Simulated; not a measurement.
# In: candidate structures, part 2 of 3

Aim: relax 2 candidate structures of In by the same steps and rank them by energy.

DFT PBE, scalar-relativistic, plane waves, PAW. Earlier steps stand in the parts before.

## 4. Second relaxation, mesh chosen anew (candidate A)

File input.yaml:

```yaml
crystal:
  lattice:
    - [-3.0018499102, 3.0018499102, 1.5981866029]
    - [3.0018499102, -3.0018499102, 1.5981866029]
    - [3.0018499102, 3.0018499102, -1.5981866029]
  atoms:
    - { symbol: In, position: [0.0, 0.0, 0.0] }
    - { symbol: In, position: [0.75, 0.25, 0.5] }
basis:
  ecutwfc: 420
kpoints:
  mp_grid: { grid: [14, 14, 14] }
hamiltonian:
  xc: pbe
scf:
  occupations: { method: gaussian, width: 0.1 }
output:
  forces: true
  stress: true
  eigenvalues: true
relax:
  adjacent_minimum: "off"
  f_tol: 0.01
  max_steps: 80
  cell: { stress_tol: 0.05 }
```

The program printed:

```text
Warning: RAYON_NUM_THREADS=1 ignored (pool sized by the plan → 1); use --threads N
Engine: dft, aarch64-unknown-linux-gnu
Pseudopotentials: kind: paw
Pseudopotential: In, paw, valence charge 13, recommended cutoff 420 eV (normal), In.paw
Functional definition: PBE
  parameter kappa = 0.804
  parameter beta = 0.06672455060314922
  exchange = pbe_x(kappa = kappa, mu = beta*pi^2/3)
  correlation = pbe_c(beta = beta)
Crystal: 2 atoms, lattice volume = 57.606 Å³
Basis set: ecut = 420 eV, 1141 PW (Γ), exchange–correlation on 64×64×64 points (8 copies of the dense FFT grid, shifted against one another)
Bands: 17, of which v1, the nominal top of the filled ones, is band 13 counted from 1 (12 counted from 0)
Symmetry: 16 space group operations
Space group: I41/amd (ITA 141), of the structure as read, at distance tolerance 3.9e-5 Å
k-points: 244 of 2744
Non-local potential: In, projectors of the file, l = 0: 2, l = 1: 2, l = 2: 2, l = 3: 2
PAW form: soft (Blöchl's): semilocal exchange-correlation on the pseudo side does not see the compensation charge
PAW one-centre angular grid: In, 590 points (default); XC on 64 Gauss nodes
Initial density: superposition of atomic densities (neutral atoms: chi_scale 0, normalization atom), corrected by the library's trained network
Initial wavefunctions: pseudopotential atomic-orbital guess
Functional: x = pbe(κ = 0.804, μ = 0.2195149727645171), c = pbe(β = 0.06672455060314922)
SCF iter   1: F=—  HF=-11195.563023 eV  |F-HF|=—  |Δ(HF+E_count)|=         —  Δρ=1.11e-3  dr2=5.54e-4  ethr=1.77e-3  ⟨swp⟩=5.6  Hψ=20285  notcnv=0
preconditioner: auto → Kerker (q_TF=auto, 2.390 Å⁻¹)  [metal: Δε(μ)=0.009 eV  Ē_g=15.851 eV  σ=0.100 eV  W_gap=0.05  n_scr=16 (ndim 8)  ℏωp=24.9 eV  f_vac=0.000  D(μ)=1.18/eV (n_scr^D=4)]
SCF iter   2: F=—  HF=-11195.561559 eV  |F-HF|=—  |Δ(HF+E_count)|=   1.46e-3  Δρ=5.44e-4  dr2=1.77e-4  ethr=2.13e-6  ⟨swp⟩=2.0  Hψ=8631  notcnv=0
SCF iter   3: F=—  HF=-11195.561593 eV  |F-HF|=—  |Δ(HF+E_count)|=   3.43e-5  Δρ=3.24e-4  dr2=6.80e-5  ethr=6.79e-7  ⟨swp⟩=2.0  Hψ=6778  notcnv=0
SCF iter   4: F=—  HF=-11195.561619 eV  |F-HF|=—  |Δ(HF+E_count)|=   2.56e-5  Δρ=9.49e-5  dr2=3.16e-6  ethr=2.62e-7  ⟨swp⟩=2.7  Hψ=6564  notcnv=0
iter 5 did not close the SCF: its close was put off for the readings that it lacked (scf_convergence_deferred on its scf_iter line)
SCF iter   5: F=-11195.561618 eV  HF=-11195.561618 eV  |F-HF|=2.09e-9  |Δ(HF+E_count)|=   1.23e-6  Δρ=1.56e-5  dr2=8.46e-8  ethr=1.21e-8  ⟨swp⟩=2.0  Hψ=7146  notcnv=0
SCF iter   6: F=-11195.561618 eV  HF=-11195.561618 eV  |F-HF|=9.04e-9  |Δ(HF+E_count)|=   2.04e-8  Δρ=4.56e-6  dr2=1.01e-8  ethr=3.25e-10  ⟨swp⟩=3.5  Hψ=16905  notcnv=0
SCF 1 converged in 6 iterations: F = -11195.561618 eV  dr2 = 1.01e-8
relax step   1: F+E_penalty+E_count = -11195.56161770 eV  Δ(F+E_penalty+E_count) = +0.000e0 eV  max|allowed force component| = 3.469e-18 eV/Å  Δτ_max = 0.0000 Å  P = -0.041 GPa  Ω = 57.606 Å³  (6 SCF iters, dr2 threshold 1.00e-7 eV, accepted)
Crystal: 2 atoms, lattice volume = 57.546 Å³
Initial density: handed on by an earlier stage of this run
Initial wavefunctions: those handed on with the density
iter 1 solved again at ethr=5.26e-9 eV; its pass at ethr=3.10e-3 eV (dr2=1.37e-6 eV) is discarded
SCF iter   1: F=—  HF=-11195.561675 eV  |F-HF|=—  |Δ(HF+E_count)|=         —  Δρ=4.49e-5  dr2=1.81e-6  ethr=5.26e-9  ⟨swp⟩=3.0  Hψ=27363  notcnv=0
preconditioner: auto → Kerker (q_TF=auto, 2.390 Å⁻¹)  [metal: Δε(μ)=0.006 eV  Ē_g=15.852 eV  σ=0.100 eV  W_gap=0.03  n_scr=16 (ndim 8)  ℏωp=25.0 eV  f_vac=0.000  D(μ)=1.18/eV (n_scr^D=4)]
SCF iter   2: F=—  HF=-11195.561676 eV  |F-HF|=—  |Δ(HF+E_count)|=   4.51e-7  Δρ=3.07e-5  dr2=8.32e-7  ethr=5.26e-9  ⟨swp⟩=1.0  Hψ=4150  notcnv=0
SCF iter   3: F=-11195.561676 eV  HF=-11195.561676 eV  |F-HF|=6.91e-9  |Δ(HF+E_count)|=   1.66e-7  Δρ=5.80e-6  dr2=3.07e-8  ethr=1.53e-10  ⟨swp⟩=4.3  Hψ=19519  notcnv=0
SCF 2 converged in 3 iterations: F = -11195.561676 eV  dr2 = 3.07e-8
relax step   2: F+E_penalty+E_count = -11195.56167556 eV  Δ(F+E_penalty+E_count) = -5.786e-5 eV  max|allowed force component| = 1.735e-18 eV/Å  Δτ_max = 0.0000 Å  P = -0.009 GPa  Ω = 57.546 Å³  energy of the carried Pulay correction = +1.440e-5 eV  (3 SCF iters, dr2 threshold 3.97e-8 eV, accepted)
Crystal: 2 atoms, lattice volume = 57.539 Å³
iter 1 solved again at ethr=2.74e-8 eV; its pass at ethr=3.10e-3 eV (dr2=7.12e-6 eV) is discarded
SCF iter   1: F=—  HF=-11195.561713 eV  |F-HF|=—  |Δ(HF+E_count)|=         —  Δρ=1.03e-4  dr2=1.01e-5  ethr=2.74e-8  ⟨swp⟩=3.3  Hψ=27335  notcnv=0
preconditioner: auto → Kerker (q_TF=auto, 2.390 Å⁻¹)  [metal: Δε(μ)=0.006 eV  Ē_g=15.854 eV  σ=0.100 eV  W_gap=0.03  n_scr=16 (ndim 8)  ℏωp=25.0 eV  f_vac=0.000  D(μ)=1.22/eV (n_scr^D=4)]
SCF iter   2: F=—  HF=-11195.561713 eV  |F-HF|=—  |Δ(HF+E_count)|=   4.07e-7  Δρ=7.16e-5  dr2=5.02e-6  ethr=2.74e-8  ⟨swp⟩=1.0  Hψ=4150  notcnv=0
SCF iter   3: F=—  HF=-11195.561712 eV  |F-HF|=—  |Δ(HF+E_count)|=   1.12e-6  Δρ=1.16e-5  dr2=1.39e-7  ethr=1.93e-8  ⟨swp⟩=1.6  Hψ=4988  notcnv=0
SCF iter   4: F=-11195.561712 eV  HF=-11195.561712 eV  |F-HF|=2.07e-9  |Δ(HF+E_count)|=   9.06e-9  Δρ=2.40e-6  dr2=3.76e-9  ethr=4.47e-11  ⟨swp⟩=4.2  Hψ=18736  notcnv=0
SCF 3 converged in 4 iterations: F = -11195.561712 eV  dr2 = 3.76e-9
relax step   3: F+E_penalty+E_count = -11195.56171154 eV  Δ(F+E_penalty+E_count) = -3.599e-5 eV  max|allowed force component| = 3.469e-18 eV/Å  Δτ_max = 0.0000 Å  P = -0.003 GPa  Ω = 57.539 Å³  energy of the carried Pulay correction = +1.671e-5 eV  (4 SCF iters, dr2 threshold 1.16e-8 eV, accepted)
Initial wavefunctions: pseudopotential atomic-orbital guess (no wavefunctions were taken with the density)
iter 1 solved again at ethr=2.68e-7 eV; its pass at ethr=3.10e-3 eV (dr2=6.96e-5 eV) is discarded
SCF iter   1: F=—  HF=-11195.561695 eV  |F-HF|=—  |Δ(HF+E_count)|=         —  Δρ=5.66e-6  dr2=6.15e-9  ethr=2.68e-7  ⟨swp⟩=2.1  Hψ=29545  notcnv=0
eigensolver tolerance schedule: the retry pair's looser diagonalisation over-reported the residual by 11319.59 of it (diagonalisation noise at 43.25 of the residual, at the tolerance the schedule requests for it); recorded, not acted on — ethr = c·dr2/N_el stays at c = 1.0e-1
preconditioner: auto → Kerker (q_TF=auto, 2.390 Å⁻¹)  [metal: Δε(μ)=0.006 eV  Ē_g=15.854 eV  σ=0.100 eV  W_gap=0.03  n_scr=16 (ndim 8)  ℏωp=25.0 eV  f_vac=0.000  D(μ)=1.21/eV (n_scr^D=4)]
SCF iter   2: F=—  HF=-11195.561696 eV  |F-HF|=—  |Δ(HF+E_count)|=   7.18e-7  Δρ=3.65e-6  dr2=3.41e-9  ethr=2.36e-11  ⟨swp⟩=3.0  Hψ=10342  notcnv=0
SCF iter   3: F=—  HF=-11195.561696 eV  |F-HF|=—  |Δ(HF+E_count)|=   1.86e-9  Δρ=1.34e-6  dr2=7.82e-10  ethr=1.31e-11  ⟨swp⟩=2.2  Hψ=6963  notcnv=0
SCF iter   4: F=—  HF=-11195.561696 eV  |F-HF|=—  |Δ(HF+E_count)|=  7.17e-10  Δρ=8.27e-7  dr2=2.20e-10  ethr=3.01e-12  ⟨swp⟩=2.8  Hψ=7330  notcnv=0
SCF iter   5: F=-11195.561696 eV  HF=-11195.561696 eV  |F-HF|=7.28e-12  |Δ(HF+E_count)|=  7.28e-11  Δρ=1.49e-7  dr2=5.84e-12  ethr=1.00e-12  ⟨swp⟩=5.1  Hψ=19929  notcnv=0
SCF 4 converged in 5 iterations: F = -11195.561696 eV  dr2 = 5.84e-12
relax step   4: F+E_penalty+E_count = -11195.56169554 eV  Δ(F+E_penalty+E_count) = +1.600e-5 eV  max|allowed force component| = 1.735e-18 eV/Å  Δτ_max = 0.0000 Å  P = -0.003 GPa  Ω = 57.539 Å³  stress off target by 3.66e-3 GPa  SCF on the basis re-selected at this cell (its energy is not comparable with the rows above)  (5 SCF iters)
basis re-selected at this cell: Δ(F+E_penalty+E_count) = +1.600e-5 eV, ΔP = -0.000 GPa vs the last step (what re-selecting the basis moved, of the pressure what is left beyond the Pulay correction that the steps carried, after the strain that the cell walked since its last selection, with what the two solves' SCF thresholds leave and, on support functions, any second-order correction that the steps lacked; it is no measure of the basis error at this ecutwfc). This SCF's stress stands 3.66e-3 GPa from its target on what of the cell is left free (relax.cell.stress_tol is 5.00e-2 GPa) and its largest allowed force component is 1.73e-18 eV/Å (relax.f_tol is 1.00e-2 eV/Å): within both
SCF converged after 5 iterations
Free energy (F): -11195.561696 eV
Harris-Foulkes:  -11195.561696 eV  (|F-HF|=7.28e-12)
Internal energy: -11195.555623 eV  (E = F + TS)
E sigma→0 (E₀):  -11195.558659 eV
Entropy (-TS):   -0.006073 eV (-3.036 meV/atom)
Fermi energy:    8.915241 eV
--- Per-component energies (eV) ---
  E_band       = -80.688983
  E_kinetic    = 481.954754
  E_local      = -2310.773194  (includes V_loc(G=0)·N_el)
  E_nonlocal   = 731.938959
  E_hartree    = 906.767614
  E_xc         = -431.345694
  E_vxc        = -199.116171  (∫ρ·V_xc dr)
  E_paw        = -8304.427490  (= ΣΔE_a)
  E_vpaw       = -598.228663  (= ΣTr[D̂ρ^β])
  E_aug_tail   = 0.000051  (compensation charges beyond the density's cutoff)
  E_ewald      = -2269.670621
  E_smearing   = -0.006073  (= −TS)
  E_closure    = 0.000000  (closes the sum)
  Σ components = -11195.561696   (vs F -11195.561696, Δ=0.00e0)
--- Forces (eV/Å), atoms counted from 1 ---
  atom   1  In     0.00000000     0.00000000     0.00000000
  atom   2  In     0.00000000     0.00000000     0.00000000
  max |Σ_I F_I| component: 1.04e-17 eV/Å
--- Stress (GPa, compression-positive) ---
       -0.003658      -0.000000       0.000000
       -0.000000      -0.003658      -0.000000
       -0.000000       0.000000      -0.002191
  P = ⅓ Tr σ = -0.0032 GPa (-0.032 kbar)
--- Band table (eV; the first three rows and the last of 244) ---
  k-point 0: bands = ["-5.9615", "-5.8605", "-5.8163", "-5.8071", "-5.5044", "-5.5044", "-5.4931", "-5.4931", "-5.3924", "-5.2495", "-0.0604", "7.6802", "8.5363", "8.5363", "12.8934", "16.5914", "16.5914"]
  k-point 1: bands = ["-5.9553", "-5.8614", "-5.8103", "-5.8096", "-5.5073", "-5.5020", "-5.4919", "-5.4912", "-5.3962", "-5.2564", "-0.0158", "7.0858", "8.5928", "9.0286", "13.1119", "16.1995", "16.3000"]
  k-point 2: bands = ["-5.9370", "-5.8639", "-5.8171", "-5.7926", "-5.5165", "-5.4955", "-5.4888", "-5.4857", "-5.4073", "-5.2757", "0.1181", "6.1763", "8.7613", "9.6478", "13.7517", "15.3843", "15.6329"]
  k-point 243: bands = ["-5.8723", "-5.8723", "-5.6304", "-5.6304", "-5.5590", "-5.5590", "-5.4982", "-5.4982", "-5.4853", "-5.4853", "3.6996", "3.6996", "5.6291", "5.6291", "16.1106", "16.1106", "19.8824"]
--- Relaxed structure (3 steps of the walk, 3 accepted, 1 SCFs on fresh bases) ---
  F+E_penalty+E_count = -11195.56169554 eV   max|allowed force component| = 1.735e-18 eV/Å   (the final SCF, on the basis selected at the relaxed cell)
  cell:  # Å, volume = 57.5393 Å³
    - [-3.005279012034556, 3.005279012034556, 1.5927048033379927]
    - [3.005279012034556, -3.005279012034556, 1.5927048033379927]
    - [3.005279012034556, 3.005279012034556, -1.5927048033379927]
  atoms:
    - { symbol: In, position: [-1.0024703526581589e-36, -2.979676507899904e-71, -1.0024703526581589e-36] }
    - { symbol: In, position: [0.75, 0.25000000000000006, 0.5] }
```

It took 57 s on 1 thread of an Arm CPU, shared host; peak memory 0.49 GiB.

The steps of the relaxation:

```csv
step,energy from step 1 (eV/cell),largest force component (eV/Å),pressure (GPa),volume (Å³)
1,0.0000,0.0000,-0.04,57.61
2,-0.0001,0.0000,-0.01,57.55
3,-0.0001,0.0000,0.00,57.54
4,-0.0001,0.0000,0.00,57.54
```

Step 1 is the start. Step 4 repeats the geometry before it on a plane-wave basis chosen anew for that cell, so its energy need not be comparable with the rows above.

Lengths and angles in the start's conventional setting:

|  | before | after | change |
| --- | --- | --- | --- |
| a (Å) | 6.004 | 6.011 | +0.1 % |
| b (Å) | 6.004 | 6.011 | +0.1 % |
| c (Å) | 3.196 | 3.185 | -0.3 % |
| volume (Å³/atom) | 28.80 | 28.77 | -0.1 % |
| shortest distance (Å) | 3.106 | 3.109 | +0.1 % |
| space group (0.01 Å) | I4_1/amd | I4_1/amd | same |

Forces and stress were held to the start's 16 operations: a distortion of lower symmetry was not tested.

## 5. Candidate B: diamond type (Fd-3m, No. 227)

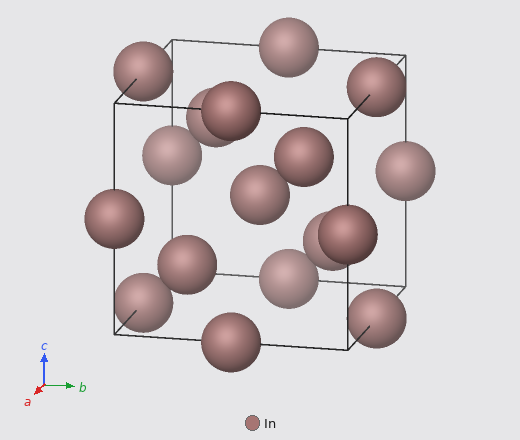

The start of candidate B, seen slightly off an axis (indium brown); 1×1×1 cells, with atoms on the faces drawn twice.

```cif
data_structure
_symmetry_space_group_name_H-M 'P 1'
_symmetry_Int_Tables_number 1
_cell_length_a 4.4017
_cell_length_b 4.4017
_cell_length_c 4.4017
_cell_angle_alpha 60.000
_cell_angle_beta 60.000
_cell_angle_gamma 60.000
_cell_volume 60.30
loop_
_atom_site_label
_atom_site_type_symbol
_atom_site_fract_x
_atom_site_fract_y
_atom_site_fract_z
_atom_site_occupancy
In1 In 0.50000 0.50000 0.50000 1
In2 In 0.75000 0.75000 0.75000 1
```

## 6. Probe: one point at the start (candidate B)

File input.yaml:

```yaml
crystal:
  lattice:
    - [0.0, 3.1124791717, 3.1124791717]
    - [3.1124791717, 0.0, 3.1124791717]
    - [3.1124791717, 3.1124791717, 0.0]
  atoms:
    - { symbol: In, position: [0.5, 0.5, 0.5] }
    - { symbol: In, position: [0.75, 0.75, 0.75] }
basis:
  ecutwfc: 420
kpoints:
  mp_grid: { grid: [6, 6, 6] }
hamiltonian:
  xc: pbe
scf:
  occupations: { method: gaussian, width: 0.1 }
  lower_state_search: "off"
output:
  forces: true
  stress: true
  eigenvalues: true
```

The program printed, cut to the lines that bear on the results:

```text
Warning: RAYON_NUM_THREADS=1 ignored (pool sized by the plan → 1); use --threads N
[...]
[... 3 set-up lines as earlier in the session ...]
[...]
Crystal: 2 atoms, lattice volume = 60.304 Å³
Basis set: ecut = 420 eV, 1243 PW (Γ), exchange–correlation on 60×60×60 points (8 copies of the dense FFT grid, shifted against one another)
[...]
  atom   2  In    -0.00000000    -0.00000000    -0.00000000
[...]
--- Stress (GPa, compression-positive) ---
        9.280319       0.000000       0.000000
       -0.000000       9.280319       0.000000
        0.000000       0.000000       9.280319
  P = ⅓ Tr σ = 9.2803 GPa (92.803 kbar)
--- Band table (eV; the first three rows and the last of 16) ---
  k-point 0: bands = ["-7.0274", "-7.0274", "-7.0274", "-6.9366", "-6.9366", "-6.2764", "-6.2764", "-6.2764", "-6.1670", "-6.1670", "-1.0417", "10.8742", "10.8742", "10.8742", "11.9426", "12.4697", "12.4698"]
[...]
```

Run time: 1.3 s. Hardware: 1 thread of an Arm CPU, shared host; peak memory 0.29 GiB.

The probe gives pressure 9.3 GPa, largest force 0.00 eV/Å, gap on this mesh none (metal). With stress or forces this large, a rough relaxation on a coarse mesh goes ahead of the careful one.

(Part 2 of 3 ends here.)
